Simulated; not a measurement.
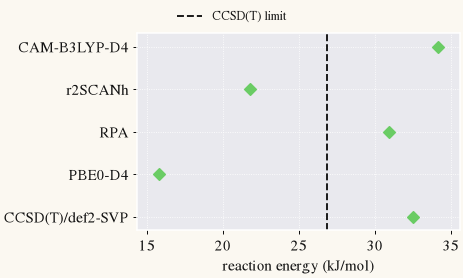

Electronic reaction energy of SiAsNH₆ ([SiH3]N[AsH2]) + SiPH₅ ([SiH3]P) → Si₂PH₇ ([SiH3]P[SiH3]) + AsNH₄ (N[AsH2]) (SMILES in brackets) at several levels (functionals in def2-TZVPP unless a basis is named), isolated molecules at PBE0-D4 triple-zeta geometries, minima by their frequencies, no zero-point or thermal terms. The line is frozen-core CCSD(T) at the basis limit (MP2 extrapolated from triple and quadruple zeta, plus CCSD(T) less MP2 in a smaller set). RPA holds a correlation term that converges slowly with the basis, so part of the distance to the limit is basis error. No dispersion term is added to r2SCANh. The distance of CCSD(T)/def2-SVP to the limit includes basis error.

What do zero-point energy and temperature add?

Answer. Zero-point change 6.9 kJ/mol; at 298.15 K and 1 bar the CCSD(T) limit plus thermal terms gives an enthalpy of reaction of 33.5 and a free energy of 34.3 kJ/mol (harmonic PBE0-D4 modes, ideal gas).

What range do the values span, the line included?

Answer. From 15.8 kJ/mol (PBE0-D4) to 34.2 kJ/mol (CAM-B3LYP-D4).

Known limits of this run: no scalar relativity up to krypton; outer-core shells are correlated without core-valence functions, which makes the correlated values less sure.
